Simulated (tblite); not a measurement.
**Run report: C7H12F2Si, geometry relaxation (part 1 of 3)**

- system: C7H12F2Si
- method: GFN2-xTB geometry optimisation, gas phase (tblite 0.8.0)

It belongs to a series of runs on one base structure; here: SiH2 inserted into a C-C bond.

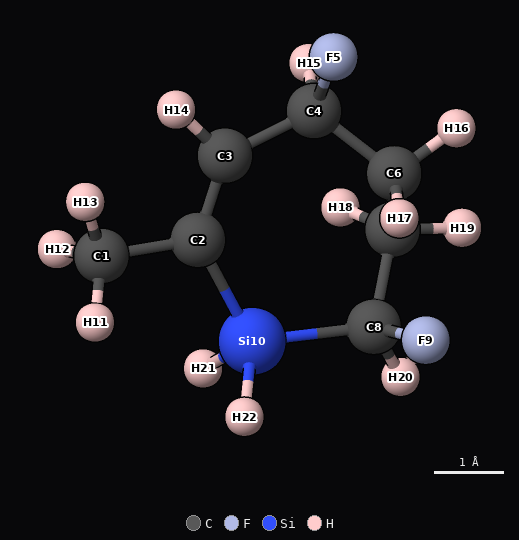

Figure 1. The structure as given in the input (ball-and-stick view, seen at a tilt; atoms are numbered from 1 in the order of the input). Bond lengths as drawn: C–C 1.31 to 1.51 Å, C–F 1.39 to 1.40 Å, C–H 1.08 to 1.13 Å, C–Si 1.83 Å and H–Si 1.48 Å.

**Input**
```
{"job": {"kind": "relax", "xc": "GFN2-xTB", "basis": "xTB"}, "charge": 0, "multiplicity": 1}
C      2.761400    -0.467700     0.268100
C      1.295100    -0.167000     0.148200
C      1.038900     1.112700     0.110000
C     -0.252400     1.837100    -0.011200
F     -0.027900     2.859900    -0.917700
C     -1.410000     1.049600    -0.538200
C     -1.942900    -0.005700     0.396200
C     -1.538300    -1.333300    -0.197800
F     -1.737400    -1.203800    -1.577900
Si     0.237500    -1.663500     0.123800
H      3.029400    -1.330100    -0.333200
H      2.975600    -0.622500     1.338200
H      3.311800     0.425000    -0.116000
H      1.896800     1.777300     0.149200
H     -0.533700     2.337000     0.943900
H     -2.249200     1.782000    -0.698700
H     -1.127100     0.589300    -1.475500
H     -1.557500     0.076400     1.426400
H     -3.053000     0.047600     0.380100
H     -2.215600    -2.145800     0.112400
H      0.355200    -2.378600     1.411000
H      0.732900    -2.556700    -0.942100
```

The first line tells a small driver script what to run in tblite; the rest is the geometry in Å.

Launched with:
```bash
OMP_NUM_THREADS=1 python <driver script> task.json out
```

**Output**
```
step      E/eV     max force
  0    -877.71809    2.069
  1    -877.88901    1.030
  2    -877.96105    0.768
  3    -878.02977    0.583
  4    -878.11305    0.552
  5    -878.14068    0.340
  6    -878.15730    0.241
  7    -878.17055    0.273
  8    -878.18402    0.240
  9    -878.19461    0.247
 10    -878.20265    0.286
 11    -878.21001    0.276
 12    -878.21822    0.224
 13    -878.22612    0.184
 14    -878.23306    0.199
 15    -878.23993    0.194
 16    -878.24691    0.199
 17    -878.25234    0.149
 18    -878.25578    0.123
 19    -878.25845    0.110
 20    -878.26145    0.118
 21    -878.26507    0.148
 22    -878.26848    0.150
 23    -878.27115    0.118
 24    -878.27351    0.109
 25    -878.27611    0.104
 26    -878.27910    0.136
 27    -878.28226    0.162
 28    -878.28529    0.145
 29    -878.28810    0.101
 30    -878.29068    0.103
 31    -878.29289    0.095
 32    -878.29469    0.105
 33    -878.29634    0.088
 34    -878.29812    0.107
 35    -878.30005    0.113
 36    -878.30188    0.094
 37    -878.30339    0.084
 38    -878.30458    0.069
 39    -878.30564    0.073
 40    -878.30665    0.064
 41    -878.30754    0.059
 42    -878.30832    0.064
 43    -878.30907    0.059
 44    -878.30989    0.057
 45    -878.31086    0.071
 46    -878.31192    0.074
 47    -878.31293    0.063
 48    -878.31380    0.060
 49    -878.31458    0.072
 50    -878.31536    0.053
 51    -878.31600    0.057
 52    -878.31651    0.052
 53    -878.31710    0.056
 54    -878.31763    0.054
 55    -878.31809    0.041
 56    -878.31844    0.040
 57    -878.31879    0.039
 58    -878.31922    0.047
 59    -878.31973    0.047
 60    -878.32025    0.047
 61    -878.32068    0.048
 62    -878.32104    0.040
 63    -878.32140    0.044
 64    -878.32178    0.036
 65    -878.32210    0.032
 66    -878.32237    0.031
 67    -878.32260    0.036
 68    -878.32282    0.035
 69    -878.32299    0.033
 70    -878.32310    0.019
 71    -878.32317    0.017
 72    -878.32324    0.017
 73    -878.32333    0.023
 74    -878.32345    0.025
 75    -878.32361    0.028
 76    -878.32379    0.028
 77    -878.32397    0.028
 78    -878.32415    0.028
 79    -878.32433    0.031
 80    -878.32453    0.034
 81    -878.32476    0.036
 82    -878.32506    0.041
 83    -878.32544    0.048
 84    -878.32596    0.052
 85    -878.32661    0.060
 86    -878.32734    0.058
 87    -878.32804    0.056
 88    -878.32843    0.083
 89    -878.32881    0.089
 90    -878.32942    0.052
 91    -878.32994    0.039
 92    -878.33070    0.040
 93    -878.33117    0.050
 94    -878.33169    0.054
 95    -878.33213    0.050
 96    -878.33290    0.055
 97    -878.33330    0.048
 98    -878.33378    0.048
 99    -878.33416    0.043
100    -878.33461    0.042
101    -878.33494    0.060
102    -878.33525    0.038
103    -878.33545    0.027
104    -878.33568    0.034
105    -878.33590    0.041
106    -878.33632    0.039
107    -878.33667    0.043
108    -878.33704    0.044
109    -878.33743    0.045
110    -878.33798    0.048
111    -878.33855    0.094
112    -878.33748    0.141
113    -878.33974    0.073
114    -878.34029    0.061
115    -878.34174    0.060
116    -878.34286    0.076
117    -878.34433    0.087
118    -878.34708    0.114
119    -878.35051    0.152
120    -878.34494    0.270
121    -878.35517    0.138
122    -878.35722    0.137
123    -878.36073    0.116
124    -878.36208    0.140
125    -878.36548    0.111
126    -878.36719    0.136
127    -878.36943    0.124
128    -878.37046    0.134
129    -878.37218    0.099
130    -878.37460    0.087
131    -878.37759    0.124
132    -878.37890    0.116
133    -878.38108    0.119
134    -878.38267    0.113
135    -878.38564    0.100
136    -878.38745    0.106
137    -878.39020    0.113
138    -878.39222    0.103
139    -878.39408    0.137
140    -878.39567    0.090
141    -878.39775    0.087
142    -878.39967    0.097
143    -878.40117    0.098
144    -878.40251    0.080
145    -878.40390    0.069
146    -878.40544    0.068
147    -878.40692    0.077
148    -878.40817    0.076
149    -878.40921    0.096
150    -878.41003    0.084
151    -878.41111    0.067
152    -878.41197    0.067
153    -878.41245    0.051
154    -878.41306    0.044
155    -878.41359    0.041
156    -878.41389    0.043
157    -878.41420    0.041
158    -878.41444    0.033
159    -878.41486    0.030
160    -878.41501    0.031
161    -878.41534    0.034
162    -878.41557    0.037
163    -878.41580    0.027
164    -878.41595    0.021
165    -878.41607    0.023
166    -878.41616    0.021
167    -878.41624    0.016
168    -878.41630    0.012
169    -878.41634    0.016
170    -878.41637    0.012
171    -878.41640    0.013
172    -878.41642    0.010
```

**Trajectory as extended XYZ (Å, eV, eV/Å), 22 of the 173 frames kept, from step=0 to step=172**
```
22
Properties=species:S:1:pos:R:3:forces:R:3 step=0 energy=-877.71809
C     2.7614   -0.4677    0.2681    0.3640   0.4740  -0.0440
C     1.2951   -0.1670    0.1482    1.0710  -0.3850   0.0280
C     1.0389    1.1127    0.1100   -0.4070   1.3940   0.1400
C    -0.2524    1.8371   -0.0112    0.1210   0.3680   0.3430
F    -0.0279    2.8599   -0.9177    0.0340   0.4790  -0.0580
C    -1.4100    1.0496   -0.5382   -1.1570   1.2460   0.1330
C    -1.9429   -0.0057    0.3962   -0.9400  -0.3540   0.3710
C    -1.5383   -1.3333   -0.1978   -1.5340  -0.1330  -0.3800
F    -1.7374   -1.2038   -1.5779   -0.2480  -1.0580  -0.0480
Si    0.2375   -1.6635    0.1238    1.2120  -1.6720   0.1220
H     3.0294   -1.3301   -0.3332    0.1500  -0.0830   0.2600
H     2.9756   -0.6225    1.3382    0.2450  -0.1180  -0.5820
H     3.3118    0.4250   -0.1160   -0.0380  -0.8790   0.4800
H     1.8968    1.7773    0.1492   -0.2010   0.2950  -0.0250
H    -0.5337    2.3370    0.9439    0.2350  -0.0920  -0.2260
H    -2.2492    1.7820   -0.6987    0.8040  -0.4460  -0.2600
H    -1.1271    0.5893   -1.4755    0.0050   0.4810  -0.2190
H    -1.5575    0.0764    1.4264   -0.3140   0.0820  -0.3750
H    -3.0530    0.0476    0.3801    0.5340   0.0390   0.3720
H    -2.2156   -2.1458    0.1124    0.1920   0.1550  -0.0680
H     0.3552   -2.3786    1.4110   -0.0550   0.1230  -0.0160
H     0.7329   -2.5567   -0.9421   -0.0720   0.0820   0.0520
22
Properties=species:S:1:pos:R:3:forces:R:3 step=8 energy=-878.18402
C     2.8069   -0.4754    0.2675    0.1100  -0.0410   0.0300
C     1.3366   -0.1502    0.1443    0.2270  -0.0220  -0.0060
C     1.0319    1.1452    0.1139   -0.0420   0.0460   0.0540
C    -0.2672    1.8782    0.0067   -0.1420  -0.0410  -0.0750
F    -0.0434    2.9371   -0.8759    0.0140   0.0730   0.0380
C    -1.4625    1.1140   -0.5454   -0.0380  -0.1420   0.0260
C    -1.9954   -0.0133    0.3542   -0.0260   0.0640  -0.0220
C    -1.5792   -1.3734   -0.2121   -0.0330   0.1310   0.0510
F    -1.8008   -1.3974   -1.5861   -0.0750  -0.0180  -0.0400
Si    0.2764   -1.7189    0.1104    0.1250  -0.0670   0.0080
H     3.0713   -1.3655   -0.3043   -0.0520   0.1140   0.0460
H     3.0566   -0.6712    1.3136   -0.0470  -0.0160  -0.1110
H     3.4191    0.3621   -0.0754   -0.0450  -0.1640   0.0590
H     1.8486    1.8623    0.1525    0.0280  -0.0290   0.0000
H    -0.5020    2.3788    0.9625   -0.0230  -0.1540   0.0080
H    -2.2523    1.8406   -0.7571    0.0580  -0.0380   0.0690
H    -1.1506    0.6899   -1.5034   -0.0790   0.0750   0.0070
H    -1.6022    0.0707    1.3727    0.0400   0.0090  -0.1190
H    -3.0829    0.0568    0.4414    0.0110  -0.0230  -0.1850
H    -2.2275   -2.1726    0.1583    0.0430   0.0100   0.2030
H     0.3574   -2.3798    1.4375    0.0090   0.1180  -0.2090
H     0.7509   -2.5986   -0.9767   -0.0650   0.1180   0.1710
22
Properties=species:S:1:pos:R:3:forces:R:3 step=16 energy=-878.24691
C     2.8392   -0.4924    0.2743    0.0640  -0.0220   0.0180
C     1.3794   -0.1288    0.1355    0.1290  -0.0770  -0.0270
C     1.0499    1.1594    0.1108    0.0260   0.0040  -0.0980
C    -0.2706    1.8577    0.0012   -0.1090  -0.0390   0.0030
F    -0.0616    2.9731   -0.8107    0.0090   0.0210   0.0870
C    -1.4742    1.1230   -0.5746   -0.0350  -0.0650  -0.0800
C    -2.0160   -0.0048    0.3073    0.0230   0.1040   0.0010
C    -1.5750   -1.3683   -0.2025   -0.0400   0.0730   0.0850
F    -1.8891   -1.4923   -1.5507   -0.0100  -0.0080   0.0160
Si    0.2914   -1.6683    0.0848    0.0780  -0.1820   0.0190
H     3.0753   -1.3820   -0.3093   -0.0370   0.0980   0.0150
H     3.0728   -0.7235    1.3158   -0.0870   0.0120  -0.0600
H     3.4974    0.3175   -0.0430   -0.1170  -0.0320   0.0240
H     1.8478    1.8934    0.1628    0.0680   0.0280   0.0060
H    -0.5336    2.2731    0.9877    0.0160   0.0410   0.0450
H    -2.2585    1.8667   -0.7323    0.0470   0.0690   0.0230
H    -1.2116    0.7360   -1.5587    0.0420  -0.0620  -0.0550
H    -1.6264    0.0965    1.3229   -0.1610   0.0280   0.0380
H    -3.1085    0.0501    0.3432    0.0880  -0.0130  -0.0180
H    -2.1656   -2.1431    0.2937   -0.0130  -0.1030   0.0120
H     0.3775   -2.3340    1.3997    0.0160   0.0670  -0.0220
H     0.7496   -2.5899   -0.9590    0.0040   0.0580  -0.0300
22
Properties=species:S:1:pos:R:3:forces:R:3 step=25 energy=-878.27611
C     2.8469   -0.5007    0.2707    0.0200  -0.0060  -0.0140
C     1.3950   -0.1315    0.1013    0.0690  -0.0470   0.0120
C     1.0666    1.1558    0.0755    0.0350   0.0100  -0.0230
C    -0.2615    1.8382    0.0018   -0.0690  -0.0210   0.0340
F    -0.0734    3.0158   -0.7212   -0.0030  -0.0350  -0.0260
C    -1.4650    1.1215   -0.5990   -0.0370  -0.0250  -0.0050
C    -2.0383    0.0088    0.2877   -0.0140   0.0770  -0.0210
C    -1.5718   -1.3705   -0.1566   -0.0050   0.0800   0.0180
F    -1.9261   -1.5477   -1.4892    0.0020  -0.0410  -0.0540
Si    0.3057   -1.6671    0.0668    0.0380  -0.0570   0.0530
H     3.0937   -1.3742   -0.3309    0.0100   0.0710   0.0260
H     3.0378   -0.7580    1.3147   -0.0190   0.0130  -0.0920
H     3.5072    0.3192   -0.0089   -0.0440  -0.0320   0.0380
H     1.8598    1.8923    0.1487    0.0750   0.0410  -0.0360
H    -0.5291    2.1885    1.0116    0.0080   0.0070   0.1030
H    -2.2199    1.8983   -0.7400   -0.0590  -0.0170  -0.0270
H    -1.2245    0.7313   -1.5897    0.0820  -0.0340   0.0520
H    -1.7355    0.1582    1.3265   -0.0310  -0.0310  -0.0130
H    -3.1300    0.0454    0.2484    0.0100   0.0020  -0.0370
H    -2.1275   -2.1474    0.3803   -0.0500   0.0340   0.0250
H     0.4191   -2.2897    1.4006    0.0350  -0.0230  -0.0550
H     0.7602   -2.5669   -1.0000   -0.0560   0.0370   0.0420
22
Properties=species:S:1:pos:R:3:forces:R:3 step=33 energy=-878.29634
C     2.8591   -0.5013    0.2558    0.0090   0.0140  -0.0020
C     1.4120   -0.1290    0.0762    0.0020  -0.0310   0.0750
C     1.0832    1.1576    0.0489    0.0000   0.0090  -0.0130
C    -0.2582    1.8244    0.0323   -0.0200   0.0200  -0.0140
F    -0.0955    3.0331   -0.6408    0.0050   0.0460   0.0080
C    -1.4567    1.1232   -0.6030    0.0420  -0.0470  -0.0070
C    -2.0792    0.0246    0.2607   -0.0010   0.0520   0.0190
C    -1.5766   -1.3614   -0.1158   -0.0570   0.0490   0.0340
F    -1.9348   -1.6142   -1.4380    0.0130  -0.0040  -0.0070
Si    0.3112   -1.6537    0.0757   -0.0590  -0.0570   0.0240
H     3.1356   -1.3484   -0.3691   -0.0320   0.0610  -0.0030
H     3.0119   -0.7979    1.2946    0.0440  -0.0020  -0.0640
H     3.5168    0.3364    0.0344    0.0110  -0.0220   0.0080
H     1.8807    1.8936    0.0876   -0.0100   0.0500  -0.0080
H    -0.5039    2.1195    1.0675   -0.0430   0.0000  -0.0030
H    -2.2038    1.9011   -0.7907    0.0810  -0.0330   0.0070
H    -1.1667    0.7085   -1.5694    0.0140   0.0050  -0.0280
H    -1.8609    0.1944    1.3165    0.0090  -0.0110   0.0160
H    -3.1661    0.0500    0.1398    0.0310  -0.0280  -0.0360
H    -2.1317   -2.1059    0.4658    0.0140  -0.0540   0.0030
H     0.4897   -2.2985    1.3895   -0.0170  -0.0190  -0.0260
H     0.7236   -2.5369   -1.0193   -0.0370   0.0020   0.0170
22
Properties=species:S:1:pos:R:3:forces:R:3 step=41 energy=-878.30754
C     2.8627   -0.4920    0.2467    0.0560  -0.0130   0.0070
C     1.4120   -0.1200    0.1041    0.0430  -0.0180  -0.0010
C     1.0907    1.1684    0.0472   -0.0160  -0.0040   0.0320
C    -0.2545    1.8234    0.0497   -0.0340   0.0150   0.0000
F    -0.1075    3.0530   -0.5897    0.0010   0.0000   0.0170
C    -1.4306    1.1115   -0.6117   -0.0090  -0.0150   0.0050
C    -2.0926    0.0315    0.2490   -0.0160   0.0260  -0.0040
C    -1.5856   -1.3629   -0.0837   -0.0370   0.0460  -0.0060
F    -1.9345   -1.6399   -1.4057    0.0180  -0.0260   0.0120
Si    0.3050   -1.6470    0.1008   -0.0300  -0.0210   0.0120
H     3.1322   -1.3085   -0.4182   -0.0310   0.0060  -0.0350
H     3.0435   -0.8320    1.2659   -0.0060  -0.0290  -0.0030
H     3.5208    0.3518    0.0530   -0.0260   0.0270  -0.0270
H     1.8833    1.9113    0.0439    0.0090  -0.0180   0.0280
H    -0.5185    2.0874    1.0889    0.0000  -0.0050  -0.0090
H    -2.1628    1.8935   -0.8303    0.0050  -0.0330  -0.0270
H    -1.1122    0.6829   -1.5640   -0.0080  -0.0020   0.0110
H    -1.9247    0.2151    1.3128    0.0070   0.0200  -0.0410
H    -3.1715    0.0548    0.0692    0.0230  -0.0070   0.0180
H    -2.1418   -2.1029    0.5053    0.0340   0.0220  -0.0050
H     0.5083   -2.3389    1.3839   -0.0170   0.0100   0.0220
H     0.6678   -2.5215   -1.0180    0.0360   0.0200  -0.0070
```

Time and hardware: the GFN2-xTB geometry optimisation behind this (22 atoms in its input) needed 1.5 s of wall time on one thread of Arm Neoverse V2, with a peak memory of 0.18 GiB. The host was shared, so the time is rough.
